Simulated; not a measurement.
# Single-point calculation of C$_{8}$H$_{24}$N$_{4}$Ti

- system: C$_{8}$H$_{24}$N$_{4}$Ti (Ti(NMe2)4)
- method: RKS CAM-B3LYP/def2-TZVP

The geometry comes from this level: r2SCAN-D4/def2-SVP.

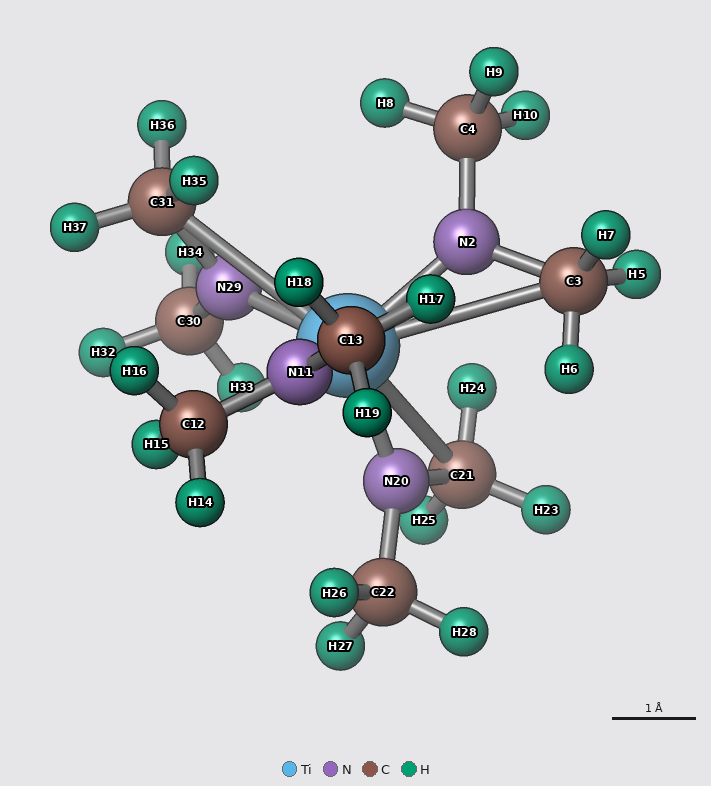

*The structure as given in the input (ball-and-stick view, seen at a tilt; atoms are numbered from 1 in the order of the input). Sticks mark near contacts.*

**The input**
```yaml
crystal:
  periodic: [true, true, true]
  atoms:
    - {symbol: Ti, position_ang: [-0.000017, 0.000022, -0.000047]}
    - {symbol: N, position_ang: [-0.072361, -0.053559, 1.908786]}
    - {symbol: C, position_ang: [0.257021, 1.159859, 2.621951]}
    - {symbol: C, position_ang: [-0.501304, -1.125151, 2.771329]}
    - {symbol: H, position_ang: [-0.599066, 1.539976, 3.222235]}
    - {symbol: H, position_ang: [0.546998, 1.959416, 1.916286]}
    - {symbol: H, position_ang: [1.104918, 1.013284, 3.325227]}
    - {symbol: H, position_ang: [-0.764050, -2.016482, 2.179981]}
    - {symbol: H, position_ang: [0.288888, -1.416698, 3.496163]}
    - {symbol: H, position_ang: [-1.395688, -0.843548, 3.370158]}
    - {symbol: N, position_ang: [1.825139, -0.039744, -0.564796]}
    - {symbol: C, position_ang: [2.086561, -0.358773, -1.950209]}
    - {symbol: C, position_ang: [3.022392, 0.119122, 0.221078]}
    - {symbol: H, position_ang: [2.651214, 0.448329, -2.464762]}
    - {symbol: H, position_ang: [1.139742, -0.503333, -2.501562]}
    - {symbol: H, position_ang: [2.682298, -1.291761, -2.061356]}
    - {symbol: H, position_ang: [2.770228, 0.335533, 1.271208]}
    - {symbol: H, position_ang: [3.651957, -0.798112, 0.208814]}
    - {symbol: H, position_ang: [3.659420, 0.948197, -0.155240]}
    - {symbol: N, position_ang: [-0.822942, 1.604161, -0.633513]}
    - {symbol: C, position_ang: [-2.077452, 1.992283, -0.029316]}
    - {symbol: C, position_ang: [-0.328085, 2.562188, -1.589330]}
    - {symbol: H, position_ang: [-2.007715, 2.973448, 0.490463]}
    - {symbol: H, position_ang: [-2.397212, 1.243935, 0.718402]}
    - {symbol: H, position_ang: [-2.892035, 2.081513, -0.779984]}
    - {symbol: H, position_ang: [0.639238, 2.233798, -2.001213]}
    - {symbol: H, position_ang: [-1.030924, 2.702998, -2.438434]}
    - {symbol: H, position_ang: [-0.175470, 3.564678, -1.131568]}
    - {symbol: N, position_ang: [-0.929808, -1.510748, -0.710560]}
    - {symbol: C, position_ang: [-2.192772, -1.556303, -1.402751]}
    - {symbol: C, position_ang: [-0.266344, -2.793206, -0.642757]}
    - {symbol: H, position_ang: [-2.080996, -1.923450, -2.447033]}
    - {symbol: H, position_ang: [-2.645008, -0.553058, -1.449459]}
    - {symbol: H, position_ang: [-2.916748, -2.234502, -0.902063]}
    - {symbol: H, position_ang: [0.710125, -2.699702, -0.133737]}
    - {symbol: H, position_ang: [-0.863991, -3.542854, -0.080746]}
    - {symbol: H, position_ang: [-0.076161, -3.221746, -1.651665]}
basis:
  gaussian: {orbitals: def2-TZVP, fitting: {mean_field: def2-universal-jkfit}}
hamiltonian: {xc: {name: CAM-B3LYP}}
scf: {lower_state_search: full}
```

Command:
```bash
dft run in.yaml --threads 2 --pin off --events-out ev --progress --plain --max-ram 22528MiB --backend cuda --devices 0, --max-vram 18GiB
```

**The program's output**
```
Error: YAML parse error: error: line 2 column 3: crystal: missing field `lattice` (a structure is typed as `lattice` and `atoms`, a molecule's as `atoms` in Å alone, or read from a run's directory, `checkpoint`)
 --> <input>:2:3
  |
1 | crystal:
2 |   periodic: [true, true, true]
  |   ^ crystal: missing field `lattice` (a structure is typed as `lattice` and `atoms`, a molecule's as `atoms` in Å alone, or read from a run's directory, `checkpoint`)
3 |   atoms:
4 |     - {symbol: Ti, position_ang: [-0.000017, 0.000022, -0.000047]}
  |
```

**Outcome**

- outcome: refused by the program
- hardware: 2 CPU threads, shared host

**What went wrong**

The input was spoiled on purpose: periodic. The program refused the input: “YAML parse error: error: line 2 column 3: crystal: missing field `lattice` (a structure is typed as `lattice` and `atoms`, a molecule's as `atoms` in Å alone, or read from a run's directory, `checkpoint`) --> <input>:2:3 | 1 | crystal: 2 | periodic: [true, true, true] | ^ crystal: missing field `lattice` (a structure …”

Time and hardware: the run behind this (37 atoms in its input) lasted 0.05 s of wall time on one NVIDIA H100 GPU, with 2 threads of AMD EPYC 7R13. The machine and GPU were shared, so the time is rough. The program was a development build.
